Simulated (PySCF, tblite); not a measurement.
# AsN2F3, a complex of two parts: NMR shifts, interaction energy, infrared bands, spin-spin couplings and core binding energies

Aim: the NMR shifts, interaction energy, infrared bands, spin-spin couplings and core binding energies of `F[As](F)F` with `N#N`.

Computed with tblite 0.8.0 and PySCF 2.14.0; each step states its level. No surroundings beyond the atoms listed, unless a continuum is named. Atoms count from 0, parts from 1.

## (1) The system as given

6 atoms, charge 0, multiplicity 1; geometry: rigid parts in contact. Parts: 1 = atoms 0–3, `F[As](F)F`, charge 0; 2 = atoms 4–5, `N#N`, charge 0.

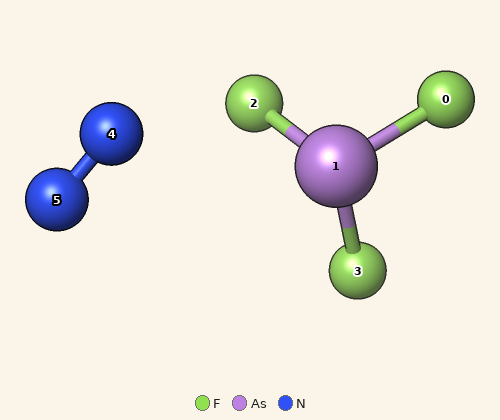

The starting geometry (fluorine green, arsenic purple, nitrogen blue), atoms numbered.

## (2) Search for minima with GFN2-xTB

Job settings and geometry (Å):

```
{"job": {"kind": "dock", "xc": "GFN2-xTB", "basis": "xTB"}, "charge": 0, "multiplicity": 1, "parts": [{"atoms": "0-3", "charge": 0, "multiplicity": 1}, {"atoms": "4-5", "charge": 0, "multiplicity": 1}]}
F     -0.755939    -1.227228    -0.220082
As     0.006447     0.005267     0.707181
F      1.435878    -0.041673    -0.248500
F     -0.686387     1.263635    -0.238599
N      2.572610     0.675183     2.163395
N      2.829085     1.741598     2.218712
```

Level: GFN2-xTB search for minima from random contacts, gas phase.

Launch:

```
OMP_NUM_THREADS=1 python cluster_run.py task.json out
```

This one command runs all jobs of the session in turn.

The log of the run:

```text
step      E/eV     max force
  0    -610.31339    0.348
  1    -610.31273    1.030
  2    -610.31779    0.381
  3    -610.32565    0.543
  4    -610.33830    1.615
  5    -610.34890    1.665
  6    -610.37515    0.824
  7    -610.38072    0.253
  8    -610.38264    0.174
  9    -610.38431    0.142
 10    -610.38689    0.093
 11    -610.38718    0.073
 12    -610.38739    0.056
 13    -610.38751    0.050
 14    -610.38764    0.056
 15    -610.38783    0.058
 16    -610.38818    0.071
 17    -610.38864    0.075
 18    -610.38903    0.080
 19    -610.38936    0.076
 20    -610.38984    0.084
 21    -610.39072    0.166
 22    -610.39226    0.347
 23    -610.39457    0.350
 24    -610.39752    0.788
 25    -610.39699    0.520
 26    -610.40334    0.729
 27    -610.40593    0.350
 28    -610.40973    0.485
 29    -610.40273    2.689
 30    -610.41920    0.139
 31    -610.42580    0.190
 32    -610.40007    1.192
 33    -610.42496    0.496
 34    -610.42469    2.507
 35    -610.44234    0.383
 36    -610.45495    0.229
 37    -610.46795    1.487
 38    -610.47758    0.120
 39    -610.48195    0.095
 40    -610.48248    0.151
 41    -610.48356    0.258
 42    -610.48449    0.280
 43    -610.48502    0.145
 44    -610.48523    0.080
 45    -610.48535    0.038
 46    -610.48540    0.035
 47    -610.48547    0.035
 48    -610.48557    0.055
 49    -610.48577    0.079
 50    -610.48609    0.087
 51    -610.48640    0.060
 52    -610.48655    0.035
 53    -610.48658    0.027
 54    -610.48659    0.025
 55    -610.48660    0.016
 56    -610.48663    0.023
 57    -610.48671    0.057
 58    -610.48687    0.103
 59    -610.48714    0.157
 60    -610.48747    0.163
 61    -610.48780    0.097
 62    -610.48802    0.091
 63    -610.48817    0.111
 64    -610.48813    0.210
 65    -610.48829    0.062
 66    -610.48833    0.043
 67    -610.48837    0.115
 68    -610.48844    0.022
 69    -610.48851    0.045
 70    -610.48916    0.092
 71    -610.48886    0.584
 72    -610.49016    0.218
 73    -610.49042    0.033
 74    -610.49045    0.061
 75    -610.49047    0.010

distinct minima (kcal/mol above the one taken): 0.00 2.41 0.30
by PBE0-D3(BJ)/def2-SVP single points: 0.00 0.57 1.20
binding energy -11.897 kcal/mol
```

Step by step:

```
step  energy from step 0 (eV)  largest force (eV/Å)
   0                   0.0000                0.3475
   3                  -0.0123                0.5431
   6                  -0.0618                0.8241
   9                  -0.0709                0.1419
  12                  -0.0740                0.0561
  15                  -0.0744                0.0586
  18                  -0.0756                0.0803
  21                  -0.0773                0.1661
  24                  -0.0841                0.7882
  27                  -0.0925                0.3493
  30                  -0.1058                0.1390
  33                  -0.1116                0.4963
  36                  -0.1416                0.2288
  39                  -0.1686                0.0947
  42                  -0.1711                0.2799
  45                  -0.1720                0.0379
  48                  -0.1722                0.0545
  51                  -0.1730                0.0594
  54                  -0.1732                0.0250
  57                  -0.1733                0.0576
  60                  -0.1741                0.1634
  63                  -0.1748                0.1116
  66                  -0.1749                0.0426
  69                  -0.1751                0.0446
  72                  -0.1768                0.2183
  75                  -0.1771                0.0100
```

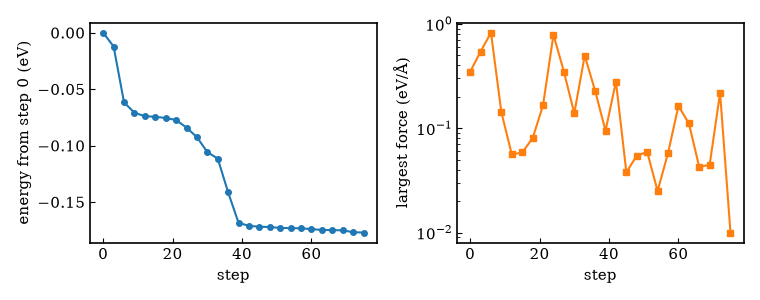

Energy and largest force along the relaxation.

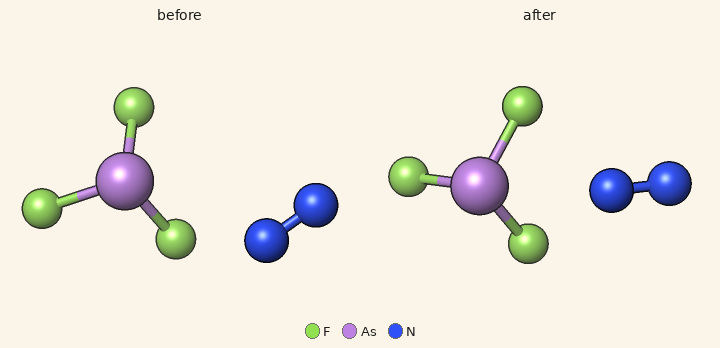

Before and after, at one scale.

Distances of close pairs at the start and the end, largest changes first:

```
  bond  before (Å)  after (Å)  change (Å)
As1–F3       1.720      1.730      +0.010
As1–F2       1.720      1.730      +0.010
F0–As1       1.720      1.715      -0.005
 N4–N5       1.098      1.093      -0.005
```

Contacts between the parts in the structure taken on (a selection, picked against the atoms' radii; other short pairs can be missing):

```
   atoms  distance (Å)  kind (by distance and angle)  angle (°)
As1···N4          2.57                pnictogen bond        160
```

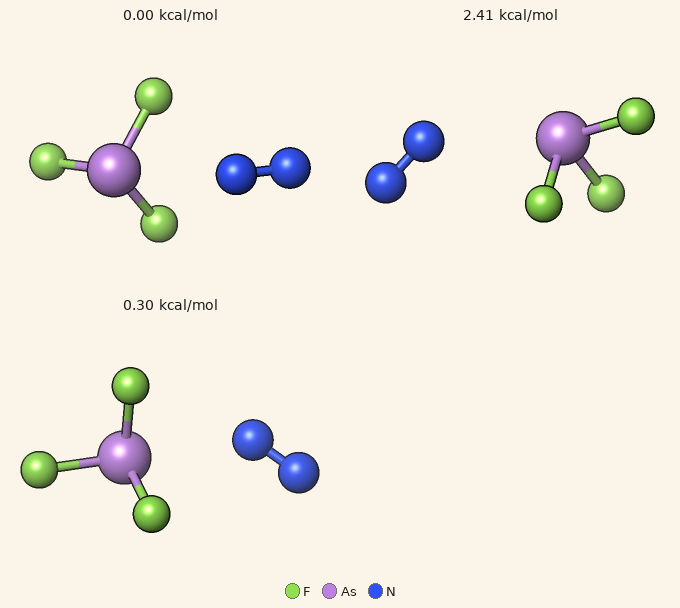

The minima found from 6 starts, with xTB energies counted from the lowest.

## (3) Optimising the geometry at PBE0-D3(BJ)/def2-SVPD

Job settings and geometry (Å):

```
{"job": {"xc": "PBE0", "basis": "def2-SVPD", "d3": "d3bj", "grid": 2, "kind": "geom", "shake": 0.01}, "charge": 0, "multiplicity": 1, "parts": [{"atoms": "0-3", "charge": 0, "multiplicity": 1}, {"atoms": "4-5", "charge": 0, "multiplicity": 1}]}
F     -0.820779    -0.916066    -0.488890
As     0.167369    -0.358277     0.779716
F      1.551377    -0.418444    -0.243835
F     -0.125572     1.307028     0.413821
N      1.967015     0.975502     2.027488
N      2.683326     1.795032     1.870718
```

The log of the run:

```text
step   0  E = -2643.75299940  max force = 0.019637
step   1  E = -2643.76015874  max force = 0.009518
step   2  E = -2643.76231362  max force = 0.003149
step   3  E = -2643.76292828  max force = 0.001092
step   4  E = -2643.76321308  max force = 0.000785
step   5  E = -2643.76332969  max force = 0.000543
step   6  E = -2643.76338110  max force = 0.000430
step   7  E = -2643.76342424  max force = 0.000340
step   8  E = -2643.76347394  max force = 0.000590
step   9  E = -2643.76351194  max force = 0.000398
step  10  E = -2643.76358581  max force = 0.000361
step  11  E = -2643.76363148  max force = 0.000381
step  12  E = -2643.76369574  max force = 0.000609
step  13  E = -2643.76371059  max force = 0.000186
optimisation converged
```

Run time: 2.1 min. Hardware: 1 thread of Arm Neoverse V1, shared host; peak memory 0.67 GiB.

Relaxation path:

```
step  energy from step 0 (eV)  largest force component (eV/Å)
   0                   0.0000                          1.0098
   1                  -0.1948                          0.4894
   2                  -0.2535                          0.1619
   3                  -0.2702                          0.0562
   4                  -0.2779                          0.0404
   5                  -0.2811                          0.0279
   6                  -0.2825                          0.0221
   7                  -0.2837                          0.0175
   8                  -0.2850                          0.0303
   9                  -0.2861                          0.0205
  10                  -0.2881                          0.0186
  11                  -0.2893                          0.0196
  12                  -0.2911                          0.0313
  13                  -0.2915                          0.0096
```

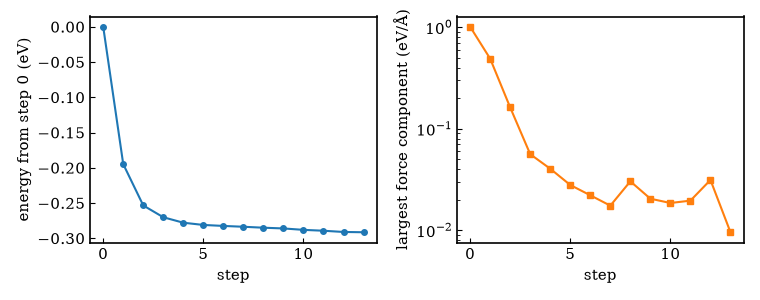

Energy and largest force along the relaxation.

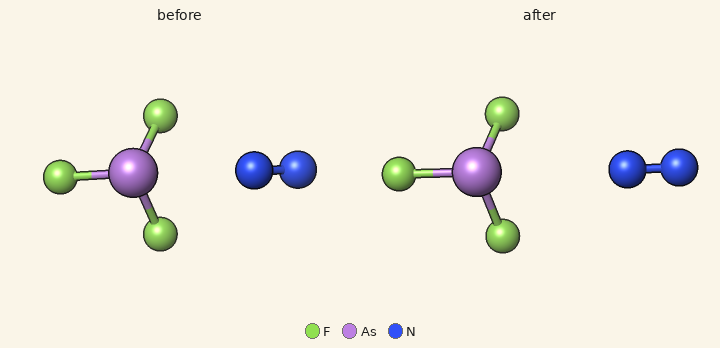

The geometry before (left) and after (right).

Close pairs (by a distance rule), those that changed most:

```
  bond  before (Å)  after (Å)  change (Å)
F0–As1       1.702      1.739      +0.037
As1–F2       1.722      1.738      +0.016
As1–F3       1.730      1.738      +0.008
 N4–N5       1.100      1.097      -0.003
```

The end geometry stands in the next job.

```
                         at the end point                value
  point group (found at 0.08 Å tolerance)                   Cs
rotational constants (GHz, main isotopes)  5.393, 1.154, 1.074
                        dipole moment (D)                 2.83
```

Contacts at the end point (a selection, picked against the atoms' radii; other short pairs can be missing):

```
   atoms  distance (Å)  kind (by distance and angle)  angle (°)
As1···N4          3.18  inside the van der Waals sum          –
```

Against the parts relaxed at this level the binding energy is -2.54 kcal/mol, without counterpoise.

## (4) Nuclear shieldings: PBE0/pcSseg-2

Job settings and geometry (Å):

```
{"job": {"kind": "nmr", "xc": "PBE0", "basis": "pcSseg-2"}, "charge": 0, "multiplicity": 1, "parts": [{"atoms": "0-3", "charge": 0, "multiplicity": 1}, {"atoms": "4-5", "charge": 0, "multiplicity": 1}]}
F     -1.167699    -1.146474    -0.630009
As    -0.057849    -0.489599     0.536833
F      1.344143    -0.621156    -0.481850
F     -0.394485     1.172512     0.156448
N      2.197979     1.210820     2.003360
N      2.976503     1.909199     2.334535
```

Level: GIAO PBE0/pcSseg-2 NMR shielding, non-relativistic, gas phase.

The log of the run:

```text
coarse grid: 33472 points
cycle   1  E = -2644.3718070031  dE = -3.819e-01  |g| = 1.354e+00  |ddm| = 2.190e+00
cycle   2  E = -2643.9658540261  dE =  4.060e-01  |g| = 2.140e+00  |ddm| = 1.430e+00
cycle   3  E = -2644.5484875133  dE = -5.826e-01  |g| = 2.143e-01  |ddm| = 9.300e-01
cycle   4  E = -2644.5540020494  dE = -5.515e-03  |g| = 1.066e-01  |ddm| = 1.299e-01
cycle   5  E = -2644.5549832808  dE = -9.812e-04  |g| = 5.326e-02  |ddm| = 5.469e-02
cycle   6  E = -2644.5555046910  dE = -5.214e-04  |g| = 5.624e-03  |ddm| = 2.272e-02
cycle   7  E = -2644.5555084189  dE = -3.728e-06  |g| = 1.110e-03  |ddm| = 3.129e-03
final grid: 69872 points
cycle   8  E = -2644.5555002617  dE = -3.129e-07  |g| = 1.239e-03  |ddm| = 1.946e-03
cycle   9  E = -2644.5554998185  dE =  4.432e-07  |g| = 2.075e-03  |ddm| = 1.545e-03
cycle  10  E = -2644.5555004922  dE = -6.737e-07  |g| = 3.248e-04  |ddm| = 9.074e-04
cycle  11  E = -2644.5555005084  dE = -1.615e-08  |g| = 1.352e-04  |ddm| = 2.085e-04
cycle  12  E = -2644.5555005117  dE = -3.267e-09  |g| = 8.173e-06  |ddm| = 6.052e-05
cycle  13  E = -2644.5555005117  dE = -2.001e-11  |g| = 6.182e-06  |ddm| = 6.939e-06
converged SCF energy = -2644.5555005117

GIAO shielding tensors (ppm)
atom      isotropic    diamagn.    paramagn.     s11        s22        s33       span
  0 F      201.788     466.580    -264.792     58.600    184.384    362.380    303.780
  1 As    1030.523    2868.845   -1838.322    870.912    882.323   1338.334    467.423
  2 F      205.058     469.135    -264.077     71.833    181.673    361.667    289.833
  3 F      204.990     469.496    -264.506     72.180    181.505    361.285    289.105
  4 N      -87.727     326.560    -414.287   -302.993   -302.596    342.408    645.401
  5 N      -93.376     323.846    -417.222   -309.735   -309.636    339.243    648.979

== part 1 alone, relaxed ==
coarse grid: 23232 points
cycle   1  E = -2534.9283414790  dE = -5.201e-01  |g| = 1.349e+00  |ddm| = 1.805e+00
cycle   2  E = -2534.5225010102  dE =  4.058e-01  |g| = 2.137e+00  |ddm| = 1.394e+00
cycle   3  E = -2535.1034174769  dE = -5.809e-01  |g| = 2.036e-01  |ddm| = 9.008e-01
cycle   4  E = -2535.1090761435  dE = -5.659e-03  |g| = 7.967e-02  |ddm| = 1.084e-01
cycle   5  E = -2535.1095922507  dE = -5.161e-04  |g| = 5.276e-03  |ddm| = 2.419e-02
cycle   6  E = -2535.1095945375  dE = -2.287e-06  |g| = 8.911e-04  |ddm| = 2.530e-03
final grid: 47888 points
cycle   7  E = -2535.1096204765  dE = -3.922e-07  |g| = 7.430e-04  |ddm| = 1.446e-03
cycle   8  E = -2535.1096204018  dE =  7.471e-08  |g| = 1.025e-03  |ddm| = 8.188e-04
cycle   9  E = -2535.1096205542  dE = -1.524e-07  |g| = 1.884e-04  |ddm| = 4.717e-04
cycle  10  E = -2535.1096205593  dE = -5.061e-09  |g| = 2.516e-05  |ddm| = 9.532e-05
cycle  11  E = -2535.1096205593  dE = -6.548e-11  |g| = 1.014e-05  |ddm| = 1.386e-05
converged SCF energy = -2535.1096205593

GIAO shielding tensors (ppm)
atom      isotropic    diamagn.    paramagn.     s11        s22        s33       span
  0 F      200.406     468.638    -268.232     57.246    180.773    363.199    305.953
  1 As    1022.554    2868.432   -1845.878    871.197    871.294   1325.171    453.974
  2 F      200.349     468.644    -268.295     57.118    180.683    363.247    306.129
  3 F      200.288     468.618    -268.330     56.826    180.724    363.313    306.487

== part 2 alone, relaxed ==
coarse grid: 2128 points
cycle   1  E = -109.4387241940  dE =  1.286e-01  |g| = 9.593e-02  |ddm| = 1.183e+00
cycle   2  E = -109.4401122729  dE = -1.388e-03  |g| = 4.613e-02  |ddm| = 1.053e-01
cycle   3  E = -109.4405201704  dE = -4.079e-04  |g| = 8.175e-03  |ddm| = 5.342e-02
cycle   4  E = -109.4405334554  dE = -1.328e-05  |g| = 5.031e-04  |ddm| = 6.739e-03
cycle   5  E = -109.4405334947  dE = -3.933e-08  |g| = 8.623e-05  |ddm| = 7.332e-04
final grid: 21984 points
cycle   6  E = -109.4443765554  dE = -9.831e-06  |g| = 2.276e-03  |ddm| = 8.777e-03
cycle   7  E = -109.4443771776  dE = -6.222e-07  |g| = 1.513e-03  |ddm| = 3.621e-03
cycle   8  E = -109.4443776441  dE = -4.665e-07  |g| = 2.273e-05  |ddm| = 1.532e-03
cycle   9  E = -109.4443776441  dE = -7.026e-11  |g| = 6.442e-06  |ddm| = 3.117e-05
converged SCF energy = -109.4443776441

GIAO shielding tensors (ppm)
atom      isotropic    diamagn.    paramagn.     s11        s22        s33       span
  0 N      -93.817     325.007    -418.824   -310.551   -310.550    339.648    650.199
  1 N      -93.817     325.007    -418.824   -310.551   -310.550    339.648    650.199
```

Run time: 37 s. Hardware: 1 thread of Arm Neoverse V1, shared host; peak memory 1.1 GiB.

No reference compound was run at this level, so shieldings alone are listed.

```
atoms            environment  σ (ppm)
   F0  fluorine bonded to As    201.8
   F3  fluorine bonded to As    205.0
   F2  fluorine bonded to As    205.1
  As1  arsenic bonded to 3 F     1031
   N5   nitrogen bonded to N    -93.4
   N4   nitrogen bonded to N    -87.7
```

Charges from the same density, by scheme (e):

```
atoms  Mulliken    IAO  Hirshfeld  ESP fit
   F0     -0.34  -0.50      -0.21    -0.20
  As1      1.06   1.48       0.59     0.56
   F2     -0.36  -0.50      -0.21    -0.21
   F3     -0.36  -0.50      -0.21    -0.20
   N4      0.04  -0.01       0.01     0.07
   N5     -0.03   0.02       0.02    -0.03
```

Hirshfeld charges:

```
atom  value (e)
  F0      -0.21
 As1       0.59
  F2      -0.21
  F3      -0.21
  N4       0.01
  N5       0.02
```

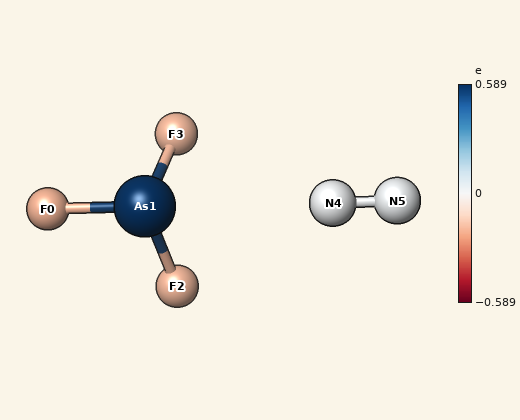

Hirshfeld charges, as colours on the atoms.

Mayer bond orders: F0–As1 0.93, As1–F2 0.92, As1–F3 0.92, N4–N5 2.73.

What binding changes (parts relaxed alone, same level, their own basis):

```
atom  σ alone (ppm)  σ in the cluster  shift on binding (ppm)
 As1        1022.55           1030.52                   -7.97
  N4         -93.82            -87.73                   -6.09
  F2         200.35            205.06                   -4.71
  F3         200.29            204.99                   -4.70
  F0         200.41            201.79                   -1.38
```

(Part 1 of 4 ends here.)
